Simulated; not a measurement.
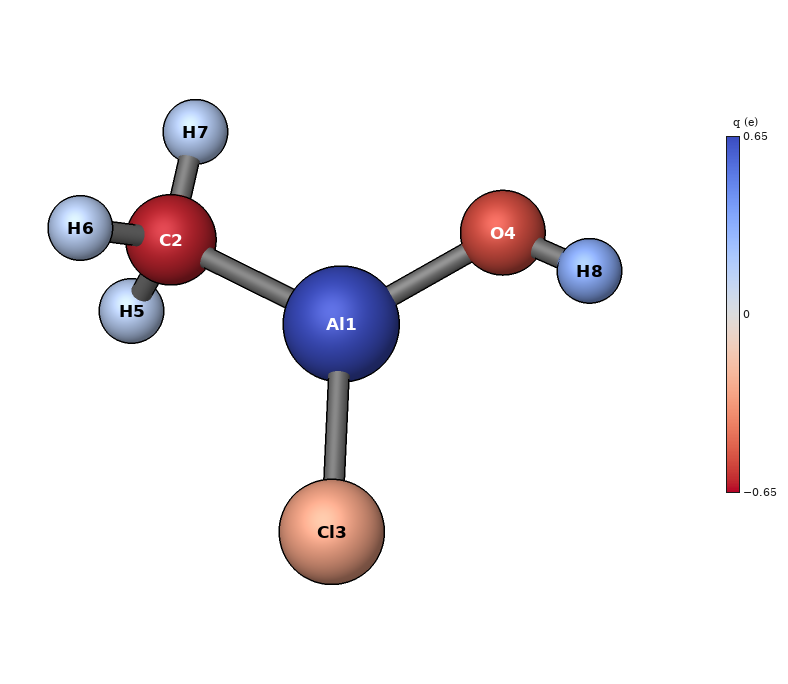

Atoms are coloured by their Mulliken charges. The computed structure is the end point of a PBE0-D4/def2-TZVP optimisation. Properties computed with RKS PBE0-D4/def2-TZVP.

List the Mulliken charges.

```
atom  value (e)
 Al1       0.65
  C2      −0.61
 Cl3      −0.28
  O4      −0.53
  H5       0.15
  H6       0.15
  H7       0.16
  H8       0.32
```

Mulliken values depend strongly on the basis set and can even reverse the polarity of a bond.

Timing: the PBE0-D4/def2-TZVP vibrational analysis behind this (8 atoms in its input) needed 32 s (wall time) on 8 threads of Arm Neoverse V1. The host was shared with other jobs. The program was a development build.
